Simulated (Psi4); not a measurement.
# UB3LYP/6-31G(d) (spherical functions, sweep point 5) run of C3H2N (SMILES [H]/N=[C]/C#C)

Aim: the vertical electron affinity of C3H2N at UB3LYP/6-31G* (spherical functions, sweep point 5), from 2 runs. 

Program for the calculation: Psi4 1.11.

4 further runs of the same task are left out: 4 set aside as unsound or not needed.

### Step 1. The system as given

C3H2N: 6 atoms, total charge 0, spin state doublet. As SMILES, `[H]/N=[C]/C#C`. The coordinates come from a GFN2-xTB relaxation.

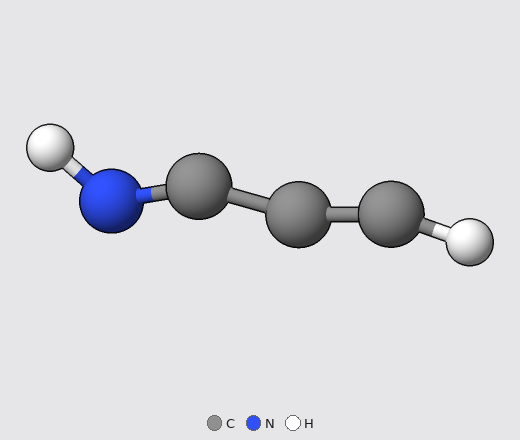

The structure, seen from a chosen angle (carbon grey, nitrogen blue, hydrogen white).

### Step 2. The energy at UB3LYP/6-31G(d) (spherical functions, sweep point 5)

File calc.dat:

```
memory 1600 MB

molecule molecule1 {
  0 2
  C      1.528910     0.134890    -0.963860
  C      0.565090     0.019690    -0.201230
  C     -0.667520    -0.028160     0.262280
  N     -1.483520    -0.174770     1.162930
  H      2.538190     0.156530    -1.256720
  H     -2.481150    -0.108170     0.996590
  symmetry c1
}

set basis 6-31G*
set reference uks
set puream true
set scf_type pk
set dft_radial_points 75
set dft_spherical_points 302
set maxiter 150

energy('b3lyp')
```

The run is started by

```console
$ psi4 calc.dat calc.out -n 1
```

calc.out (excerpt; [...] marks lines left out):

```text
[...]
  Running in c1 symmetry.
[...]
  Nuclear repulsion =   83.780191782214857
[...]
  Multiplicity = 2
[...]
  Nalpha       = 14
  Nbeta        = 13
[...]
    Number of basis functions: 60
[...]
   @UKS iter   1:  -169.90862860500556   -3.39773e-01   1.01993e-02 DIIS/ADIIS
[...]
   @UKS iter  12:  -170.11395868536121   -1.64425e-08   3.26562e-07 DIIS
[...]
   @S^2 Observed:                7.687013039E-01
[...]
    Orbital Energies [Eh]
    ---------------------
    Alpha Occupied:
       1A    -14.358371     2A    -10.255942     3A    -10.209795
       4A    -10.204905     5A     -0.937812     6A     -0.788679
       7A     -0.679707     8A     -0.565030     9A     -0.518204
      10A     -0.409843    11A     -0.388991    12A     -0.316440
      13A     -0.286687    14A     -0.178467
    Alpha Virtual:
      15A     -0.060259    16A      0.056471    17A      0.093105
      18A      0.138454    19A      0.146443    20A      0.298341
      21A      0.401901    22A      0.405343    23A      0.481155
      24A      0.503765    25A      0.509984    26A      0.583105
[...]
  @UKS Final Energy:  -170.11395868536121
   => Energetics <=
    Nuclear Repulsion Energy =             83.7801917822148567
    One-Electron Energy =                -394.0272946297262138
    Two-Electron Energy =                 159.4269966362924436
    DFT Exchange-Correlation Energy =     -19.2938524741422910
    Empirical Dispersion Energy =           0.0000000000000000
    VV10 Nonlocal Energy =                  0.0000000000000000
    Total Energy =                       -170.1139586853612116
[...]
 Multipole Moments:
 ------------------------------------------------------------------------------------
     Multipole            Electronic (a.u.)      Nuclear  (a.u.)        Total (a.u.)
 ------------------------------------------------------------------------------------
 L = 1.  Multiply by 2.5417464519 to convert [e a0] to [Debye]
 Dipole X            :         -0.2943044            0.1872873           -0.1070171
 Dipole Y            :         -0.0110125            0.0775682            0.0665557
 Dipole Z            :          0.1089721           -0.4339714           -0.3249993
 Magnitude           :                                                    0.3485784
[...]
```

Wall time 4.8 s (1 thread of Intel Xeon 6975P-C (Granite Rapids), shared host); peak memory 0.42 GiB.

### Step 3. The singlet anion at the same level

File job.inp:

```
memory 1600 mb

molecule {
  -1 1
  C      1.528910     0.134890    -0.963860
  C      0.565090     0.019690    -0.201230
  C     -0.667520    -0.028160     0.262280
  N     -1.483520    -0.174770     1.162930
  H      2.538190     0.156530    -1.256720
  H     -2.481150    -0.108170     0.996590
  symmetry c1
}

set globals {
  basis                6-31G*
  reference            rks
  puream               true
  scf_type             pk
  dft_radial_points    75
  dft_spherical_points 302
}

e, wfn = energy('b3lyp', return_wfn=True)
```

The run is started by

```console
$ psi4 -n 1 job.inp job.out
```

job.out (excerpt; [...] marks lines left out):

```text
[...]
  Running in c1 symmetry.
[...]
  Nuclear repulsion =   83.780191782214857
[...]
  Multiplicity = 1
[...]
  Nalpha       = 14
  Nbeta        = 14
[...]
    Number of basis functions: 60
[...]
   @RKS iter   1:  -169.72890926951470   -1.60053e-01   1.31066e-02 DIIS/ADIIS
[...]
   @RKS iter  10:  -170.09499056407117   -9.45005e-09   1.57571e-07 DIIS
[...]
    Orbital Energies [Eh]
    ---------------------
    Doubly Occupied:
       1A    -14.086310     2A     -9.953357     3A     -9.944208
       4A     -9.919298     5A     -0.667995     6A     -0.517516
       7A     -0.403143     8A     -0.303757     9A     -0.255179
      10A     -0.129049    11A     -0.127653    12A     -0.044735
      13A     -0.030586    14A      0.111015
[...]
  @RKS Final Energy:  -170.09499056407117
   => Energetics <=
    Nuclear Repulsion Energy =             83.7801917822148567
    One-Electron Energy =                -401.1319649142718049
    Two-Electron Energy =                 166.8251344087599080
    DFT Exchange-Correlation Energy =     -19.5683518407741239
    Empirical Dispersion Energy =           0.0000000000000000
    VV10 Nonlocal Energy =                  0.0000000000000000
    Total Energy =                       -170.0949905640711677
[...]
 Multipole Moments:
 ------------------------------------------------------------------------------------
     Multipole            Electronic (a.u.)      Nuclear  (a.u.)        Total (a.u.)
 ------------------------------------------------------------------------------------
 L = 1.  Multiply by 2.5417464519 to convert [e a0] to [Debye]
 Dipole X            :         -0.4252539            0.1872873           -0.2379666
 Dipole Y            :         -0.0908289            0.0775682           -0.0132607
 Dipole Z            :          0.5431427           -0.4339714            0.1091713
 Magnitude           :                                                    0.2621494
[...]
```

Run time: 3.3 s. Hardware: 1 thread of Intel Xeon 6975P-C (Granite Rapids), shared host; peak memory 0.42 GiB.

### Step 4. Results

At UB3LYP/6-31G* (spherical functions, sweep point 5):

| quantity | value |
| --- | --- |
| doublet C3H2N: total energy | -170.11396 Eh |
| doublet C3H2N: dipole moment | 0.89 D |
| doublet C3H2N: HOMO energy (highest over α and β) | -4.86 eV |
| doublet C3H2N: LUMO energy (lowest over α and β) | -1.98 eV |
| doublet C3H2N: ⟨S²⟩ | 0.769 |
| singlet anion: total energy | -170.09499 Eh |
| singlet anion: HOMO energy | 3.02 eV |
| singlet anion: LUMO energy | 5.49 eV |
| singlet anion: HOMO–LUMO gap (to an unbound level, set by the basis) | 2.47 eV |
| vertical electron affinity (to the singlet anion) | -0.516 eV |

In words: The anion lies 0.52 eV (49.8 kJ/mol) above the neutral: the electron isn't bound at this level, and such a value depends on the basis. Without diffuse functions anions come out too high. The HOMO (singlet anion) lies at positive energy, 3.02 eV; only total energies tell whether the electron is bound.
